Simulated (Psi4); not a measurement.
# C2F4O (trifluoroacetyl fluoride) at B2PLYP/cc-pVDZ (density fitting for correlation)

What is the vertical ionisation energy of C2F4O (trifluoroacetyl fluoride) at B2PLYP/cc-pVDZ (density fitting for correlation)? 

Program for the calculation: Psi4 1.11.

1 further run of the same task is left out (set aside as unsound or not needed).

## (1) The structure to begin with

C2F4O has 7 atoms, charge 0, and is taken as a singlet. SMILES: `O=C(F)C(F)(F)F`. Geometry: relaxed at PBE0-D4/def2-TZVP.

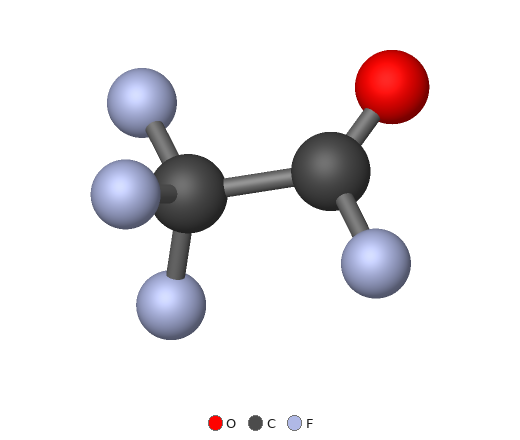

The structure, seen from a chosen angle (oxygen red, carbon dark grey, fluorine light blue).

## (2) A single-point energy at B2PLYP/cc-pVDZ (density fitting for correlation)

The input, calc.py:

```python
import psi4

psi4.set_memory('2200 MB')
psi4.set_num_threads(1)
psi4.set_output_file('run.log', False)

molecule = psi4.geometry("""
0 1
O      2.00533957    -2.63837892     1.32496258
C      0.16814783    -1.50820932     0.82231432
F     -2.14831625    -2.26957997     1.39813277
C      0.03429853     1.04284536    -0.57908767
F     -1.31880207     0.79041575    -2.68103004
F     -1.06642914     2.76198591     0.88596030
F      2.32578043     1.82092120    -1.17127115
units bohr
symmetry c1
no_reorient
no_com
""")

options = {'basis': 'cc-pVDZ', 'reference': 'rks', 'puream': True, 'e_convergence': 1e-09, 'd_convergence': 1e-08, 'scf_type': 'pk', 'dft_radial_points': 99, 'dft_spherical_points': 590, 'num_frozen_docc': 7}
psi4.set_options(options)

result, w = psi4.energy('b2plyp', return_wfn=True)
print('E =', round(result, 9))
```

Command:

```
$ python calc.py
```

run.log:

```text
h
    h
    h

    -----------------------------------------------------------------------

    Memory:     2.0 GiB
    Threads:    1
                ecpint, einsums, f̶o̶r̶t̶e̶, gauxc, gcp, g̶d̶m̶a̶, geometric, g̶p̶u̶_̶d̶f̶c̶c̶,
                i̶n̶t̶e̶g̶r̶a̶t̶o̶r̶x̶x̶, i̶p̶i̶, libefp, m̶d̶i̶, m̶p̶2̶d̶, m̶r̶c̶c̶, ooo,
                o̶p̶e̶n̶f̶e̶r̶m̶i̶o̶n̶p̶s̶i̶4̶, pcmsolver, p̶s̶i̶4̶f̶o̶c̶k̶c̶i̶, p̶s̶i̶x̶a̶s̶,
                p̶y̶e̶i̶n̶s̶u̶m̶s̶, r̶e̶s̶p̶, s̶i̶m̶i̶n̶t̶, s̶n̶s̶m̶p̶2̶,
                v̶2̶r̶d̶m̶_̶c̶a̶s̶s̶c̶f̶

   => Loading Basis Set <=

    Name: CC-PVDZ
    Role: ORBITAL
    Keyword: BASIS

         ---------------------------------------------------------
                                   SCF
                              RKS Reference
                        1 Threads,   2098 MiB Core
         ---------------------------------------------------------

  ==> Geometry <==

    Molecular point group: c1
    Full point group: C1

    Geometry (in Bohr), charge = 0, multiplicity = 1:

       Center              X                  Y                   Z               Mass
    ------------   -----------------  -----------------  -----------------  -----------------
         O            2.005339570000    -2.638378920000     1.324962580000    15.994914619570
         C            0.168147830000    -1.508209320000     0.822314320000    12.000000000000
         F           -2.148316250000    -2.269579970000     1.398132770000    18.998403162730
         C            0.034298530000     1.042845360000    -0.579087670000    12.000000000000
         F           -1.318802070000     0.790415750000    -2.681030040000    18.998403162730
         F           -1.066429140000     2.761985910000     0.885960300000    18.998403162730
         F            2.325780430000     1.820921200000    -1.171271150000    18.998403162730

  Running in c1 symmetry.

  Rotational constants: A =      0.12873  B =      0.08306  C =      0.06875 [cm^-1]
  Rotational constants: A =   3859.36994  B =   2490.07843  C =   2061.11154 [MHz]
  Nuclear repulsion =  336.982269640956758

  Charge       = 0
  Multiplicity = 1
  Electrons    = 56
  Nalpha       = 28
  Nbeta        = 28

  ==> Algorithm <==

  SCF Algorithm Type is PK.
  DIIS enabled.
  MOM disabled.
  Fractional occupation disabled.
  Guess Type is SAD.
  Energy threshold   = 1.00e-09
  Density threshold  = 1.00e-08
  Integral threshold = 1.00e-12

  ==> Primary Basis <==

  Basis Set: CC-PVDZ
    Blend: CC-PVDZ
    Number of shells: 42
    Number of basis functions: 98
    Number of Cartesian functions: 105
    Spherical Harmonics?: true
    Max angular momentum: 2

  ==> DFT Potential <==

   => LibXC <=

    Version 7.1.2

   => Composite Functional: B2PLYP <=

    B2PLYP Double Hybrid Exchange-Correlation Functional

    Deriv               =              1
    GGA                 =           TRUE
    Meta                =          FALSE

    Exchange Hybrid     =           TRUE
    MP2 Hybrid          =           TRUE

   => Exchange Functionals <=

    0.4700     XC_GGA_X_B88

   => Exact (HF) Exchange <=

    0.5300               HF

   => Correlation Functionals <=

    0.7300     XC_GGA_C_LYP

   => MP2 Correlation <=

    0.2700       MP2

   => LibXC Density Thresholds  <==

    XC_GGA_C_LYP:  1.00E-14
    XC_GGA_X_B88:  1.00E-15

   => Molecular Quadrature <=

    Radial Scheme          =       TREUTLER
    Pruning Scheme         =           NONE
    Nuclear Scheme         =       TREUTLER

    Blocking Scheme        =         OCTREE
    BS radius alpha        =              1
    Pruning alpha          =              1
    Radial Points          =             99
    Spherical Points       =            590
    Total Points           =         385805
    Total Blocks           =           2815
    Max Points             =            256
    Max Functions          =             98
    Weights Tolerance      =       1.00E-15

  ==> Integral Setup <==

  Using in-core PK algorithm.
   Calculation information:
      Number of atoms:                   7
      Number of AO shells:              42
      Number of primitives:            154
      Number of atomic orbitals:       105
      Number of basis functions:        98

      Integral cutoff                 1.00e-12
      Number of threads:                 1

  Performing in-core PK
  Using 23537052 doubles for integral storage.
  We computed 365408 shell quartets total.
  Whereas there are 408156 unique shell quartets.

  ==> DiskJK: Disk-Based J/K Matrices <==

    J tasked:                  Yes
    K tasked:                  Yes
    wK tasked:                  No
    Memory [MiB]:              717
    Schwarz Cutoff:          1E-12

  Cached 100.0% of DFT collocation blocks in 0.836 [GiB].

  Minimum eigenvalue in the overlap matrix is 3.9823279419E-03.
  Reciprocal condition number of the overlap matrix is 9.8925964797E-04.
    Using symmetric orthogonalization.

  ==> Pre-Iterations <==

  SCF Guess: Superposition of Atomic Densities via on-the-fly atomic UHF (no occupation information).

   -------------------------
    Irrep   Nso     Nmo
   -------------------------
     A         98      98
   -------------------------
    Total      98      98
   -------------------------

  ==> Iterations <==

                        Total Energy        Delta E     RMS |[F,P]|

   @RKS iter SAD:  -549.56198222048727   -5.49562e+02   0.00000e+00
   @RKS iter   1:  -549.86969207263758   -3.07710e-01   6.96045e-03 DIIS/ADIIS
   @RKS iter   2:  -549.74751609206714    1.22176e-01   9.25080e-03 DIIS/ADIIS
   @RKS iter   3:  -550.03065251306009   -2.83136e-01   8.75610e-04 DIIS/ADIIS
   @RKS iter   4:  -550.03298113326036   -2.32862e-03   3.90207e-04 DIIS/ADIIS
   @RKS iter   5:  -550.03349015548997   -5.09022e-04   6.32407e-05 DIIS
   @RKS iter   6:  -550.03351219667206   -2.20412e-05   2.39900e-05 DIIS
   @RKS iter   7:  -550.03351521398497   -3.01731e-06   9.43976e-06 DIIS
   @RKS iter   8:  -550.03351567845755   -4.64473e-07   2.85820e-06 DIIS
   @RKS iter   9:  -550.03351572587701   -4.74195e-08   6.34875e-07 DIIS
   @RKS iter  10:  -550.03351572810243   -2.22542e-09   1.87020e-07 DIIS
   @RKS iter  11:  -550.03351572827546   -1.73031e-10   3.55233e-08 DIIS
   @RKS iter  12:  -550.03351572827978   -4.32010e-12   1.69128e-08 DIIS
   @RKS iter  13:  -550.03351572828092   -1.13687e-12   3.52418e-09 DIIS
  Energy and wave function converged.

  ==> Post-Iterations <==

   Electrons on quadrature grid:
      Ntotal   =   55.9999997865 ; deviation = -2.135e-07

    Orbital Energies [Eh]
    ---------------------

    Doubly Occupied:

       1A    -25.440285     2A    -25.439903     3A    -25.439782
       4A    -25.439774     5A    -19.804907     6A    -10.926906
       7A    -10.848147     8A     -1.534316     9A     -1.468122
      10A     -1.438407    11A     -1.436950    12A     -1.276227
      13A     -0.902355    14A     -0.789161    15A     -0.733748
      16A     -0.728616    17A     -0.719504    18A     -0.633453
      19A     -0.625178    20A     -0.600878    21A     -0.595051
      22A     -0.593412    23A     -0.560572    24A     -0.558286
      25A     -0.537937    26A     -0.513146    27A     -0.488076
      28A     -0.423999

    Virtual:

      29A      0.006527    30A      0.188043    31A      0.217115
      32A      0.271630    33A      0.278317    34A      0.341442
      35A      0.411701    36A      0.463137    37A      0.488902
      38A      0.510136    39A      0.572674    40A      0.578326
      41A      0.658139    42A      0.718234    43A      0.890249
      44A      0.955268    45A      1.021253    46A      1.060464
      47A      1.065471    48A      1.107579    49A      1.120364
      50A      1.169595    51A      1.223420    52A      1.225298
      53A      1.325186    54A      1.328113    55A      1.361812
      56A      1.372827    57A      1.410573    58A      1.428886
      59A      1.434796    60A      1.464443    61A      1.470163
      62A      1.633962    63A      1.677882    64A      1.745718
      65A      1.797172    66A      1.876353    67A      1.932593
      68A      1.969175    69A      2.237084    70A      2.407094
      71A      2.479751    72A      2.517934    73A      2.748962
      74A      2.766433    75A      2.817910    76A      3.146212
      77A      3.304854    78A      3.577146    79A      3.622683
      80A      3.659633    81A      3.661236    82A      3.666652
      83A      3.666700    84A      3.672704    85A      3.689771
      86A      3.696062    87A      3.720855    88A      3.792426
      89A      3.808233    90A      3.915534    91A      3.995445
      92A      4.045879    93A      4.171388    94A      4.187189
      95A      4.214298    96A      4.263081    97A      4.275157
      98A      4.313108

    Final Occupation by Irrep:
              A
    DOCC [    28 ]
    NA   [    28 ]
    NB   [    28 ]

  @RKS Final Energy:  -550.03351572828092

   => Energetics <=

    Nuclear Repulsion Energy =            336.9822696409567584
    One-Electron Energy =               -1431.9310781553235756
    Two-Electron Energy =                 574.2769747498141442
    DFT Exchange-Correlation Energy =     -29.3616819637281736
    Empirical Dispersion Energy =           0.0000000000000000
    VV10 Nonlocal Energy =                  0.0000000000000000
    Total Energy =                       -550.0335157282809178

Computation Completed

Properties will be evaluated at   0.000000,   0.000000,   0.000000 [a0]

Properties computed using the SCF density matrix

 Multipole Moments:

 ------------------------------------------------------------------------------------
     Multipole            Electronic (a.u.)      Nuclear  (a.u.)        Total (a.u.)
 ------------------------------------------------------------------------------------

 L = 1.  Multiply by 2.5417464519 to convert [e a0] to [Debye]
 Dipole X            :          2.4184749           -2.6125086           -0.1940336
 Dipole Y            :         -3.8794719            4.0344709            0.1549990
 Dipole Z            :          1.9815238           -2.0548125           -0.0732888
 Magnitude           :                                                    0.2589305

 ------------------------------------------------------------------------------------

	total time  =         28 seconds =       0.47 minutes

   => Loading Basis Set <=

    Name: (CC-PVDZ AUX)
    Role: RIFIT
    Keyword: DF_BASIS_MP2

	 --------------------------------------------------------
	                          DF-MP2
	      2nd-Order Density-Fitted Moller-Plesset Theory
	              RMP2 Wavefunction,   1 Threads

	 --------------------------------------------------------

   => Auxiliary Basis Set <=

  Basis Set: (CC-PVDZ AUX)
    Blend: CC-PVDZ-RI
    Number of shells: 126
    Number of basis functions: 392
    Number of Cartesian functions: 462
    Spherical Harmonics?: true
    Max angular momentum: 3

	 --------------------------------------------------------
	                 NBF =    98, NAUX =   392
	 --------------------------------------------------------
	   CLASS    FOCC     OCC    AOCC    AVIR     VIR    FVIR
	   PAIRS       7      28      21      70      70       0
	 --------------------------------------------------------

	-----------------------------------------------------------
	 ==================> DF-MP2 Energies <====================
	-----------------------------------------------------------
	 Reference Energy          =    -550.0335157282809178 [Eh]
	 Singles Energy            =      -0.0000000000000000 [Eh]
	 Same-Spin Energy          =      -0.3951900746750362 [Eh]
	 Opposite-Spin Energy      =      -1.0179296581734427 [Eh]
	 Correlation Energy        =      -1.4131197328484788 [Eh]
	 Total Energy              =    -551.4466354611294037 [Eh]
	-----------------------------------------------------------
	 ================> DF-SCS-MP2 Energies <==================
	-----------------------------------------------------------
	 SCS Same-Spin Scale       =       0.3333333333333333 [-]
	 SCS Opposite-Spin Scale   =       1.2000000000000000 [-]
	 SCS Same-Spin Energy      =      -0.1317300248916787 [Eh]
	 SCS Opposite-Spin Energy  =      -1.2215155898081311 [Eh]
	 SCS Correlation Energy    =      -1.3532456146998100 [Eh]
	 SCS Total Energy          =    -551.3867613429807761 [Eh]
	-----------------------------------------------------------

    B2PLYP Energy Summary
    ---------------------
    DFT Reference Energy                  =  -550.0335157282809178
    Scaled MP2 Correlation                =    -0.3815423278690893
    @Final double-hybrid DFT total energy =  -550.4150580561499737

	total time  =          1 seconds =       0.02 minutes
```

On the terminal:

```text
E = -550.415058056
```

Wall time 31 s (1 thread of AMD EPYC 7R43 (Zen 3), shared host); peak memory 1.3 GiB.

(Continued in part 2 of 2.)
